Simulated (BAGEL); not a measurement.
# C5H10 (2-methyl-2-butene) at HF/cc-pVDZ (density fitting with cc-pvqz-jkfit)

Aim: the vertical singlet–triplet gap of C5H10 (2-methyl-2-butene) at HF/cc-pVDZ (density fitting with cc-pvqz-jkfit), from 2 runs. 

Program for the calculation: BAGEL 1.2.2.

## (1) The system as given

C5H10 has 15 atoms, charge 0, and is taken as a singlet. SMILES: `CC=C(C)C`. The shape is that of a PBE0-D4/def2-TZVP optimisation.

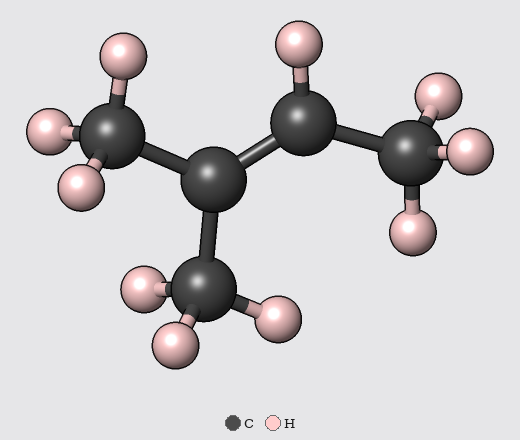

The structure, seen from a chosen angle (carbon dark grey, hydrogen pink).

## (2) The energy at HF/cc-pVDZ (density fitting with cc-pvqz-jkfit)

job.json

```json
{ "bagel" : [

{
  "title" : "molecule",
  "basis" : "cc-pvdz.json",
  "df_basis" : "cc-pvqz-jkfit",
  "angstrom" : true,
  "geometry" : [
    { "atom" : "C", "xyz" : [      -1.626120,       0.179450,       1.330020 ] },
    { "atom" : "C", "xyz" : [      -0.305100,      -0.372530,       0.915100 ] },
    { "atom" : "C", "xyz" : [       0.384760,      -0.114360,      -0.196450 ] },
    { "atom" : "C", "xyz" : [       1.708560,      -0.768260,      -0.446310 ] },
    { "atom" : "C", "xyz" : [      -0.059710,       0.816790,      -1.279750 ] },
    { "atom" : "H", "xyz" : [      -2.356300,      -0.624270,       1.471640 ] },
    { "atom" : "H", "xyz" : [      -1.546020,       0.698280,       2.291000 ] },
    { "atom" : "H", "xyz" : [      -2.042380,       0.881800,       0.608110 ] },
    { "atom" : "H", "xyz" : [       0.141130,      -1.073930,       1.618460 ] },
    { "atom" : "H", "xyz" : [       1.689940,      -1.348680,      -1.375470 ] },
    { "atom" : "H", "xyz" : [       2.499640,      -0.019340,      -0.564270 ] },
    { "atom" : "H", "xyz" : [       1.989830,      -1.436860,       0.368650 ] },
    { "atom" : "H", "xyz" : [       0.676860,       1.614650,      -1.424320 ] },
    { "atom" : "H", "xyz" : [      -0.131040,       0.285520,      -2.235080 ] },
    { "atom" : "H", "xyz" : [      -1.024030,       1.281750,      -1.081320 ] }
  ]
},

{
  "title" : "hf"
},

{
  "title" : "print",
  "file" : "orbitals.molden",
  "orbitals" : true
}

]}
```

The basis set cc-pVDZ is read from a file made from the Basis Set Exchange's data (not shown).

On the command line:

```bash
$ BAGEL_NUM_THREADS=1 BAGEL job.json > job.out
```

Standard output:

```text
* using 1 threads per process

  ===============================================================
  ===============================================================

  *** Geometry ***

  { "atom" : "C", "xyz" : [     -3.072921,      0.339111,      2.513374 ] },
  { "atom" : "C", "xyz" : [     -0.576555,     -0.703980,      1.729288 ] },
  { "atom" : "C", "xyz" : [      0.727091,     -0.216109,     -0.371237 ] },
  { "atom" : "C", "xyz" : [      3.228710,     -1.451801,     -0.843404 ] },
  { "atom" : "C", "xyz" : [     -0.112836,      1.543509,     -2.418377 ] },
  { "atom" : "H", "xyz" : [     -4.452762,     -1.179699,      2.780997 ] },
  { "atom" : "H", "xyz" : [     -2.921554,      1.319558,      4.329363 ] },
  { "atom" : "H", "xyz" : [     -3.859539,      1.666360,      1.149161 ] },
  { "atom" : "H", "xyz" : [      0.266697,     -2.029434,      3.058446 ] },
  { "atom" : "H", "xyz" : [      3.193524,     -2.548636,     -2.599262 ] },
  { "atom" : "H", "xyz" : [      4.723635,     -0.036547,     -1.066316 ] },
  { "atom" : "H", "xyz" : [      3.760234,     -2.715272,      0.696648 ] },
  { "atom" : "H", "xyz" : [      1.279080,      3.051246,     -2.691575 ] },
  { "atom" : "H", "xyz" : [     -0.247630,      0.539555,     -4.223689 ] },
  { "atom" : "H", "xyz" : [     -1.935136,      2.422156,     -2.043399 ] },

  Number of auxiliary basis functions:     1040

  Since a DF basis is specified, we compute 2- and 3-index integrals:
    o Being stored without compression. Storage requirement is 0.120 GB

  Number of basis functions:      120
  Number of electrons      :       40

    * METHOD: MOLECULE                             2.26

  *** RHF ***

  === Nuclear Repulsion ===
   175.1962830288

      * DIIS with orbital gradients will be used.

  === RHF iteration (cc-pvdz.json) ===
      0       -194.95186265          0.01246378           0.33
      1       -195.13555388          0.00488092           0.32
      2       -195.15888327          0.00133007           0.33
      3       -195.16107273          0.00019790           0.32
      4       -195.16111599          0.00006157           0.32
      5       -195.16112123          0.00001762           0.32
      6       -195.16112168          0.00000969           0.32
      7       -195.16112179          0.00000212           0.32
      8       -195.16112181          0.00000105           0.38
      9       -195.16112181          0.00000028           0.32
     10       -195.16112181          0.00000010           0.31
     11       -195.16112181          0.00000003           0.32
     12       -195.16112181          0.00000001           0.32
     13       -195.16112181          0.00000000           0.31
    * SCF iteration converged.

    * Permanent dipole moment:
           (   -0.000015,    -0.042991,     0.070893) a.u.

    * METHOD: HF                                   5.28

    * METHOD: PRINT                                0.03

  ===============================================================
```

Wall time 8.1 s (1 thread of Intel Xeon Platinum 8259CL at 2.50GHz (Skylake/Cascade Lake), shared host); peak memory 0.34 GiB.

## (3) The triplet at the same level

job.json

```json
{ "bagel": [

{
  "title": "molecule",
  "basis": "cc-pvdz.json",
  "df_basis": "cc-pvqz-jkfit",
  "angstrom": true,
  "geometry": [
    { "atom": "C", "xyz": [      -1.626120,       0.179450,       1.330020 ] },
    { "atom": "C", "xyz": [      -0.305100,      -0.372530,       0.915100 ] },
    { "atom": "C", "xyz": [       0.384760,      -0.114360,      -0.196450 ] },
    { "atom": "C", "xyz": [       1.708560,      -0.768260,      -0.446310 ] },
    { "atom": "C", "xyz": [      -0.059710,       0.816790,      -1.279750 ] },
    { "atom": "H", "xyz": [      -2.356300,      -0.624270,       1.471640 ] },
    { "atom": "H", "xyz": [      -1.546020,       0.698280,       2.291000 ] },
    { "atom": "H", "xyz": [      -2.042380,       0.881800,       0.608110 ] },
    { "atom": "H", "xyz": [       0.141130,      -1.073930,       1.618460 ] },
    { "atom": "H", "xyz": [       1.689940,      -1.348680,      -1.375470 ] },
    { "atom": "H", "xyz": [       2.499640,      -0.019340,      -0.564270 ] },
    { "atom": "H", "xyz": [       1.989830,      -1.436860,       0.368650 ] },
    { "atom": "H", "xyz": [       0.676860,       1.614650,      -1.424320 ] },
    { "atom": "H", "xyz": [      -0.131040,       0.285520,      -2.235080 ] },
    { "atom": "H", "xyz": [      -1.024030,       1.281750,      -1.081320 ] }
  ]
},

{
  "title": "uhf",
  "nopen": 2
},

{
  "title": "print",
  "file": "orbitals.molden",
  "orbitals": true
}

]}
```

The basis set cc-pVDZ is read from a file made from the Basis Set Exchange's data (not shown).

On the command line:

```bash
$ BAGEL_NUM_THREADS=1 BAGEL job.json > job.out
```

Standard output:

```text
* using 1 threads per process

  ===============================================================
  ===============================================================

  *** Geometry ***

  { "atom" : "C", "xyz" : [     -3.072921,      0.339111,      2.513374 ] },
  { "atom" : "C", "xyz" : [     -0.576555,     -0.703980,      1.729288 ] },
  { "atom" : "C", "xyz" : [      0.727091,     -0.216109,     -0.371237 ] },
  { "atom" : "C", "xyz" : [      3.228710,     -1.451801,     -0.843404 ] },
  { "atom" : "C", "xyz" : [     -0.112836,      1.543509,     -2.418377 ] },
  { "atom" : "H", "xyz" : [     -4.452762,     -1.179699,      2.780997 ] },
  { "atom" : "H", "xyz" : [     -2.921554,      1.319558,      4.329363 ] },
  { "atom" : "H", "xyz" : [     -3.859539,      1.666360,      1.149161 ] },
  { "atom" : "H", "xyz" : [      0.266697,     -2.029434,      3.058446 ] },
  { "atom" : "H", "xyz" : [      3.193524,     -2.548636,     -2.599262 ] },
  { "atom" : "H", "xyz" : [      4.723635,     -0.036547,     -1.066316 ] },
  { "atom" : "H", "xyz" : [      3.760234,     -2.715272,      0.696648 ] },
  { "atom" : "H", "xyz" : [      1.279080,      3.051246,     -2.691575 ] },
  { "atom" : "H", "xyz" : [     -0.247630,      0.539555,     -4.223689 ] },
  { "atom" : "H", "xyz" : [     -1.935136,      2.422156,     -2.043399 ] },

  Number of auxiliary basis functions:     1040

  Since a DF basis is specified, we compute 2- and 3-index integrals:
    o Being stored without compression. Storage requirement is 0.120 GB

  Number of basis functions:      120
  Number of electrons      :       40

    * METHOD: MOLECULE                             2.14

  *** Open-shell HF ***

  === Nuclear Repulsion ===
   175.1962830288

      * DIIS with orbital gradients will be used.

  === UHF iteration (cc-pvdz.json) ===
      0       -194.78736792          0.02500607           0.67
      1       -194.99299341          0.01018612           0.67
      2       -195.02251608          0.00438680           0.64
      3       -195.02792866          0.00116751           0.66
      4       -195.02907743          0.00025644           0.64
      5       -195.02915730          0.00008320           0.64
      6       -195.02919223          0.00001480           0.68
      7       -195.02919769          0.00000535           0.64
      8       -195.02919956          0.00000278           0.63
      9       -195.02920038          0.00000093           0.63
     10       -195.02920054          0.00000035           0.64
     11       -195.02920056          0.00000017           0.63
     12       -195.02920056          0.00000008           0.63
     13       -195.02920057          0.00000004           0.63
     14       -195.02920057          0.00000001           0.63
     15       -195.02920057          0.00000000           0.63
    * SCF iteration converged.

    * S^2 (UHF) is 2.0239

    * Permanent dipole moment:
           (    0.029718,    -0.012975,    -0.008470) a.u.

    * METHOD: UHF                                 11.02

    * METHOD: PRINT                                0.03

  ===============================================================
```

It took 14 s on 1 thread of Intel Xeon Platinum 8259CL at 2.50GHz (Skylake/Cascade Lake), shared host; peak memory 0.34 GiB.

## (4) What came out

Level: HF/cc-pVDZ (density fitting with cc-pvqz-jkfit).

```
                                        quantity          value
                           singlet: total energy  -195.16112 Eh
                          singlet: dipole moment         0.21 D
                            singlet: HOMO energy       -8.95 eV
                            singlet: LUMO energy        4.96 eV
                          singlet: HOMO–LUMO gap       13.91 eV
                           triplet: total energy  -195.02920 Eh
                          triplet: dipole moment         0.09 D
                                   triplet: ⟨S²⟩          2.024
vertical energy of the triplet above the singlet       3.590 eV
```

**Reading.** At this shape the triplet lies 3.59 eV (83 kcal/mol) above the singlet.
